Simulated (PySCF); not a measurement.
## C6H9ClSi: a changed input and its effect

System: C6H9ClSi, SMILES CC1=C(Cl)C=C[SiH2]C1.
Method of run 1: GIAO PBE0/pcSseg-0 NMR shielding, non-relativistic, gas phase (PySCF 2.14.0).

The geometry comes from this level: GFN2-xTB. Text and figures count atoms from 1; the logs count them from 0 in places.

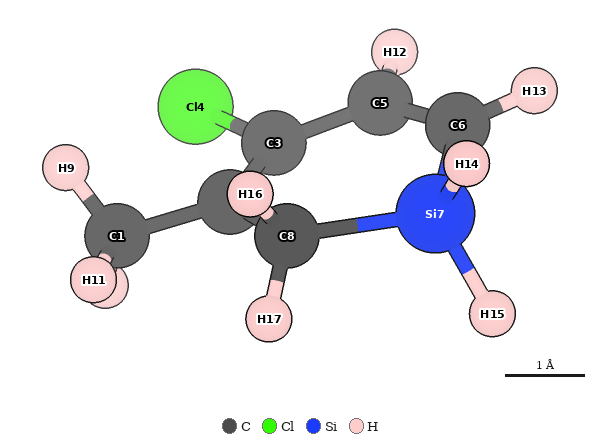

**Figure 1.** The structure (ball-and-stick view, seen at a tilt; atoms are numbered from 1 in the order of the input). Bond lengths as drawn: C–C 1.34 to 1.50 Å, C–Cl 1.75 Å, C–H 1.08 to 1.09 Å, C–Si 1.87 to 1.91 Å and H–Si 1.47 Å.

## The input, run 1
```
{"job": {"kind": "nmr", "xc": "PBE0", "basis": "pcSseg-0", "pop": false, "scf": {"conv": 1e-08}}, "charge": 0, "multiplicity": 1}
C      2.238006     0.027343    -0.773785
C      0.820178     0.092831    -0.285870
C      0.340413     1.210456     0.278362
Cl     1.414880     2.586323     0.430453
C     -0.980653     1.465922     0.804664
C     -1.959836     0.560026     0.895570
Si    -1.704440    -1.201558     0.334413
C      0.001533    -1.141040    -0.512864
H      2.431933     0.822765    -1.493158
H      2.931388     0.165804     0.055922
H      2.443731    -0.929844    -1.245737
H     -1.138735     2.481428     1.148211
H     -2.904768     0.870830     1.317335
H     -2.732854    -1.623282    -0.626128
H     -1.693624    -2.134384     1.470586
H     -0.120300    -1.241989    -1.595667
H      0.606149    -1.999602    -0.212216
```

The first line tells a small driver script what to run in PySCF; the rest is the geometry in Å.

Command:
```bash
OMP_NUM_THREADS=1 python <driver script> task.json out
```

Hardware: 1 CPU thread, shared host.

## Output (run 1)
```
final grid: 139272 points
cycle   1  E = -981.7479561492  dE =  9.364e-01  |g| = 3.511e-01  |ddm| = 4.586e+00
cycle   2  E = -981.7368121593  dE =  1.114e-02  |g| = 4.199e-01  |ddm| = 1.096e+00
cycle   3  E = -981.7799114151  dE = -4.310e-02  |g| = 8.588e-02  |ddm| = 5.627e-01
cycle   4  E = -981.7817443447  dE = -1.833e-03  |g| = 2.917e-02  |ddm| = 1.508e-01
cycle   5  E = -981.7819637288  dE = -2.194e-04  |g| = 5.922e-03  |ddm| = 4.036e-02
cycle   6  E = -981.7819727538  dE = -9.025e-06  |g| = 9.836e-04  |ddm| = 1.064e-02
cycle   7  E = -981.7819729344  dE = -1.806e-07  |g| = 6.453e-04  |ddm| = 3.028e-03
cycle   8  E = -981.7819730452  dE = -1.108e-07  |g| = 1.317e-04  |ddm| = 9.734e-04
cycle   9  E = -981.7819730496  dE = -4.357e-09  |g| = 4.445e-05  |ddm| = 1.981e-04
converged SCF energy = -981.7819730496

GIAO shielding tensors (ppm)
atom      isotropic    diamagn.    paramagn.     s11        s22        s33       span
  0 C      163.646     242.181     -78.535    143.411    159.492    188.034     44.624
  1 C       55.804     260.282    -204.479    -49.420     46.189    170.642    220.062
  2 C       50.735     267.781    -217.046    -48.613     92.507    108.311    156.923
  3 Cl     731.250    1144.968    -413.718    598.682    650.907    944.162    345.479
  4 C       39.258     255.646    -216.389    -79.646     50.480    146.939    226.585
  5 C       72.789     264.865    -192.076    -38.347     64.660    192.055    230.402
  6 Si     436.789     880.677    -443.888    400.276    428.592    481.500     81.224
  7 C      181.053     250.506     -69.453    163.832    174.540    204.788     40.956
  8 H       30.877      28.435       2.443     25.931     30.240     36.461     10.529
  9 H       30.892      28.211       2.681     26.283     29.678     36.716     10.433
 10 H       31.536      29.472       2.064     26.496     31.311     36.802     10.307
 11 H       26.474      29.537      -3.062     23.257     25.988     30.178      6.921
 12 H       27.529      30.073      -2.544     25.770     27.928     28.889      3.119
 13 H       28.555      28.762      -0.206     24.757     26.204     34.705      9.949
 14 H       28.454      28.537      -0.084     24.419     26.185     34.758     10.339
 15 H       31.259      31.793      -0.534     25.387     30.340     38.049     12.662
 16 H       31.493      32.363      -0.869     25.467     31.415     37.598     12.130
```

For run 2 the input was changed thus:
```diff
-"basis": "pcSseg-0"
+"basis": "ANO-RCC-VDZP"
-"scf": {"conv": 1e-08}
```

How does run 2 compare with run 1?

The total energy of run 2 is 603.8 kcal/mol lower, which measures the change of settings and not a stability. The HOMO goes from −6.52 to −6.32 eV. The dipole moment goes from 1.86 to 1.61 D. Of all shieldings, the largest change is that of Si7, by +30.2 ppm. The SCF takes 14 iterations against 9. The basis functions go from 98 to 165.

## Output (run 2)
```
coarse grid: 15344 points
cycle   1  E = -982.6963562602  dE =  1.065e+00  |g| = 4.239e-01  |ddm| = 5.695e+00
cycle   2  E = -982.6834159890  dE =  1.294e-02  |g| = 4.833e-01  |ddm| = 8.917e-01
cycle   3  E = -982.7423402955  dE = -5.892e-02  |g| = 9.797e-02  |ddm| = 5.544e-01
cycle   4  E = -982.7445730620  dE = -2.233e-03  |g| = 3.821e-02  |ddm| = 1.417e-01
cycle   5  E = -982.7449409642  dE = -3.679e-04  |g| = 9.428e-03  |ddm| = 4.493e-02
cycle   6  E = -982.7449649125  dE = -2.395e-05  |g| = 2.484e-03  |ddm| = 1.297e-02
cycle   7  E = -982.7449664306  dE = -1.518e-06  |g| = 8.896e-04  |ddm| = 3.437e-03
final grid: 139272 points
cycle   8  E = -982.7442142351  dE = -3.685e-05  |g| = 7.286e-03  |ddm| = 4.370e-02
cycle   9  E = -982.7442052859  dE =  8.949e-06  |g| = 9.194e-03  |ddm| = 1.765e-02
cycle  10  E = -982.7442283660  dE = -2.308e-05  |g| = 1.706e-03  |ddm| = 1.160e-02
cycle  11  E = -982.7442291624  dE = -7.964e-07  |g| = 2.988e-04  |ddm| = 2.283e-03
cycle  12  E = -982.7442291846  dE = -2.224e-08  |g| = 1.036e-04  |ddm| = 4.502e-04
cycle  13  E = -982.7442291874  dE = -2.801e-09  |g| = 3.114e-05  |ddm| = 1.432e-04
cycle  14  E = -982.7442291877  dE = -2.326e-10  |g| = 9.889e-06  |ddm| = 3.789e-05
converged SCF energy = -982.7442291877

GIAO shielding tensors (ppm)
atom      isotropic    diamagn.    paramagn.     s11        s22        s33       span
  0 C      162.653     241.236     -78.583    141.884    162.391    183.684     41.799
  1 C       51.450     249.286    -197.836    -47.318     40.144    161.524    208.842
  2 C       55.243     251.671    -196.428    -35.200     96.305    104.623    139.823
  3 Cl     759.130    1158.922    -399.791    620.010    649.907   1007.474    387.465
  4 C       38.706     245.387    -206.681    -74.703     51.272    139.549    214.252
  5 C       72.081     248.319    -176.238    -34.074     67.816    182.502    216.576
  6 Si     467.029     892.198    -425.169    443.897    458.504    498.685     54.788
  7 C      174.133     242.387     -68.254    161.650    167.197    193.552     31.902
  8 H       29.450      29.197       0.253     24.791     29.285     34.275      9.484
  9 H       29.447      29.265       0.182     25.108     28.723     34.510      9.403
 10 H       30.493      30.175       0.318     25.976     30.517     34.986      9.009
 11 H       24.554      30.169      -5.615     21.688     22.478     29.496      7.808
 12 H       25.826      29.619      -3.793     24.643     25.059     27.776      3.133
 13 H       27.143      30.232      -3.089     24.270     25.236     31.924      7.653
 14 H       27.067      30.568      -3.501     23.837     25.169     32.195      8.359
 15 H       29.713      31.471      -1.758     24.659     28.995     35.483     10.824
 16 H       29.934      31.679      -1.745     25.012     29.887     34.904      9.892
```

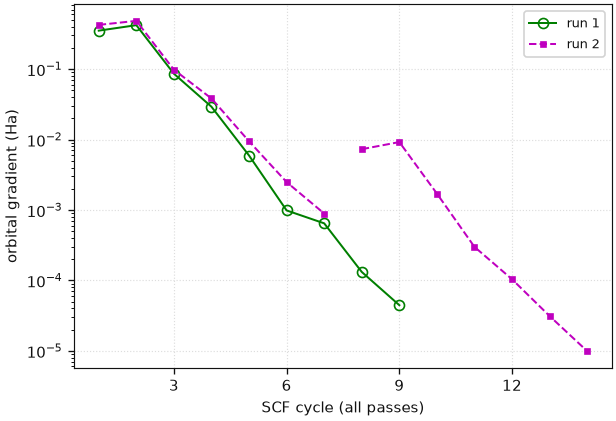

**Figure 2.** Convergence of the two runs: orbital gradient against the SCF cycle. A break in a curve parts two SCF passes (coarse and final grid). Run 1 takes 9 cycles in all, and run 2 takes 14.

## The two runs side by side

| quantity | run 1 | run 2 |
| --- | --- | --- |
| outcome | converged | converged |
| total energy (hartree) | −981.781973 | −982.744229 |
| HOMO (eV) | −6.52 | −6.32 |
| LUMO (eV) | −1.30 | −1.26 |
| dipole moment (D) | 1.86 | 1.61 |
| shielding of C2 (ppm) | 55.8 | 51.5 |
| shielding of C3 (ppm) | 50.7 | 55.2 |
| shielding of Cl4 (ppm) | 731.3 | 759.1 |
| shielding of Si7 (ppm) | 436.8 | 467.0 |
| shielding of C8 (ppm) | 181.1 | 174.1 |
| shielding of H12 (ppm) | 26.5 | 24.6 |
| shielding of H13 (ppm) | 27.5 | 25.8 |
| SCF iterations | 9 | 14 |
| basis functions | 98 | 165 |
| wall time (shared host) | 17 s | 96 s |

Hardware for the timed runs behind this: one thread of Arm Neoverse N1. The machines were shared with other jobs.
